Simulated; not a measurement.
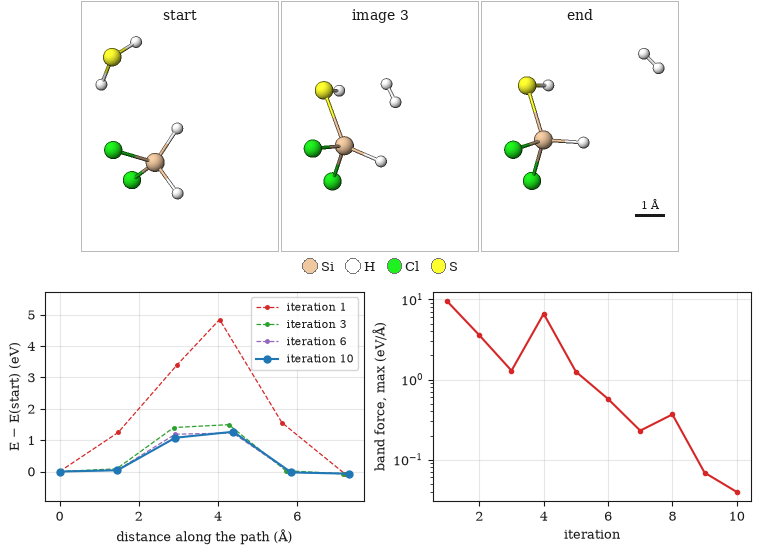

A nudged-elastic-band calculation for SiH$_{4}$SCl$_{2}$, made up of SiH$_{2}$Cl$_{2}$ and H₂S. Images are numbered from 0 (start) to 5 (end). The plot follows the band through its iterations. The picture is a ball-and-stick view, seen from a free direction.

Theory: RHF/6-31G*. Settings: 4 movable images; no climbing image; force threshold 0.05 eV/Å; iteration limit 60; starting path through a guess of the saddle point.

> Judge this run.

The run is converged, with reservations. The band converged in 10 iterations. The largest component of the band force went from 9.5 to 0.04 eV/Å. No image climbed, so unless symmetry puts the highest image on the saddle point, the true maximum along this path can be higher. The first iteration put the highest image at 4.85 eV. Forward barrier 1.27 eV, backward barrier 1.34 eV, with image 3 at the top; the reaction energy is −0.07 eV.

Limits of the set-up: the start holds two separate molecules, 3.8 Å apart at their closest, whose relative position is a soft coordinate and is computed without a dispersion correction; Hartree-Fock leaves out electron correlation.

Cost: 57 s on 1 thread of Intel(R) Xeon(R) 6975P-C (Granite Rapids), with other jobs on the host, peak memory 0.19 GiB.
